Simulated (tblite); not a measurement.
# Frequency calculation, with input and output: C6H11ClOSi2

- system: C6H11ClOSi2
- method: GFN2-xTB harmonic vibrations, gas phase (tblite 0.8.0)

It belongs to a series of runs on one base structure; here: H on Si replaced by 2-furyl.

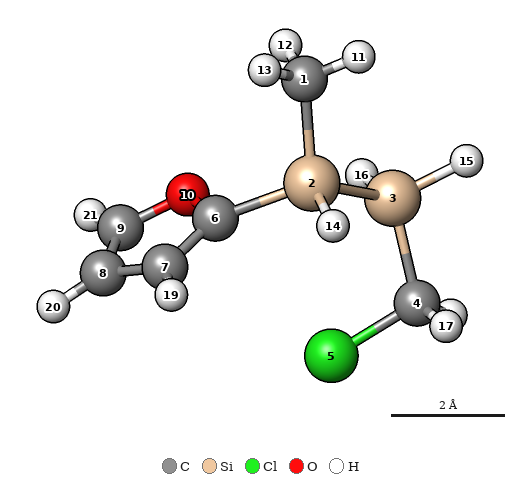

The input geometry (ball-and-stick view, seen at a tilt; atoms are numbered from 1 in the order of the input).

### The input
```
{"job": {"kind": "ir", "xc": "GFN2-xTB", "basis": "xTB"}, "charge": 0, "multiplicity": 1}
C      0.012609    -2.777503    -0.072088
Si    -0.416457    -1.027711     0.549171
Si    -2.080941    -0.089495    -0.778721
C     -2.774624     1.471971     0.092349
Cl    -1.424971     2.601667     0.409832
C      1.125364     0.039987     0.444693
C      1.961724     0.606730     1.367796
C      2.912131     1.363992     0.648161
C      2.587541     1.210514    -0.664815
O      1.516508     0.418707    -0.798539
H     -0.842139    -3.442255     0.007687
H      0.318306    -2.759605    -1.114518
H      0.825736    -3.215635     0.499690
H     -0.735995    -1.114147     1.987651
H     -3.266416    -0.937021    -0.995546
H     -1.648115     0.361508    -2.106732
H     -3.227772     1.254705     1.056580
H     -3.497944     2.014962    -0.510457
H      1.899292     0.491369     2.430600
H      3.717955     1.944276     1.049097
H      3.029290     1.599925    -1.561319
```

The first line tells a small driver script what to run in tblite; the rest is the geometry in Å.

Machine: 1 CPU thread, shared host.

Launched with:
```bash
OMP_NUM_THREADS=1 python <driver script> task.json out
```

### What the program printed
```
mode    cm-1     km/mol
  1       9.6      0.46
  2      14.2      0.04
  3      35.0      0.60
  4      67.6      0.75
  5      88.9      0.03
  6     105.9      0.43
  7     123.5      1.05
  8     128.2      0.63
  9     198.8      9.28
 10     218.0      8.41
 11     247.6      8.11
 12     375.6     34.96
 13     418.1      1.36
 14     481.1      3.57
 15     553.3      1.76
 16     582.6    179.96
 17     586.9    174.99
 18     618.5      6.60
 19     631.4      3.31
 20     641.6     93.16
 21     695.5     72.86
 22     738.7    111.92
 23     745.3    165.71
 24     753.8     66.53
 25     770.4     10.35
 26     790.1    268.67
 27     816.3     53.79
 28     820.8     68.95
 29     822.4      3.03
 30     848.1      0.06
 31     860.0      0.72
 32     908.3      7.42
 33    1040.1     30.13
 34    1090.7      7.63
 35    1092.5      7.40
 36    1115.4      9.40
 37    1180.6     47.36
 38    1185.2      0.73
 39    1215.9      4.27
 40    1363.9      4.84
 41    1368.0      5.88
 42    1438.7      9.05
 43    1439.0     17.92
 44    1484.8      0.32
 45    1486.3      1.13
 46    1557.0     17.36
 47    2139.0    215.00
 48    2168.0    390.95
 49    2219.0    229.54
 50    2994.8      9.67
 51    2998.2      3.75
 52    3035.2     26.72
 53    3037.4     14.69
 54    3043.4     21.16
 55    3159.9      7.33
 56    3176.1     24.43
 57    3186.0     24.10
```

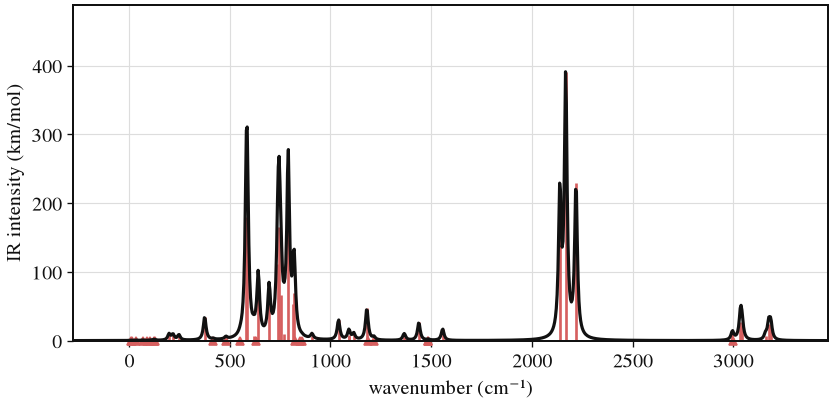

Harmonic infrared spectrum, unscaled: sticks (degenerate modes added up, dark ones marked on the axis) with a Lorentzian envelope of 16 cm⁻¹ full width, scaled to the tallest stick. 57 modes from 10 to 3186 cm⁻¹, none imaginary. The strongest line is at 2168 cm⁻¹ (391 km/mol).

### Key numbers

```csv
quantity,value
outcome,converged
total energy,−829.7063 eV
zero-point energy,92.7950 kcal/mol
wall time,1.4 s
peak memory,0.18 GiB
```

Hardware: one thread of Arm Neoverse V1. The machine was shared with other jobs.
